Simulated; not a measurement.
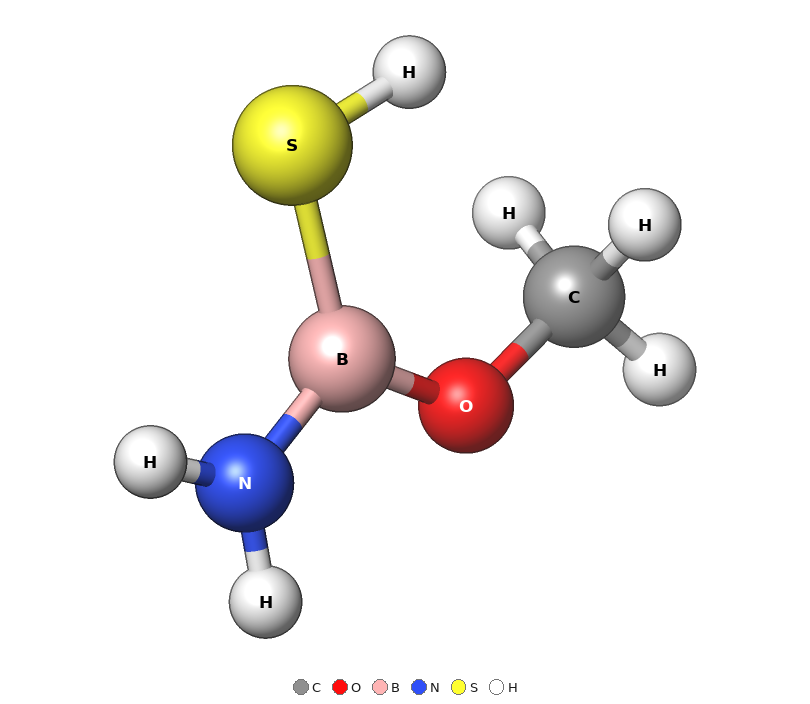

Computed geometry: PBE0-D4/def2-TZVP optimisation. Level of theory: RKS BHLYP-D4/def2-TZVPP.

Predict the main results.

The species is CH₆BNOS (`COB(N)S`).
- HOMO energy (Kohn–Sham orbital): −8.21 eV
- LUMO energy (Kohn–Sham orbital): 1.34 eV
- HOMO–LUMO gap: 9.55 eV
- dispersion correction: −25.0 kJ/mol

Cost: the BHLYP-D4/def2-TZVPP single point behind this (11 atoms in its input) needed 2.9 s on 4 threads of Arm Neoverse V1. The host was shared, and the program was a development build.
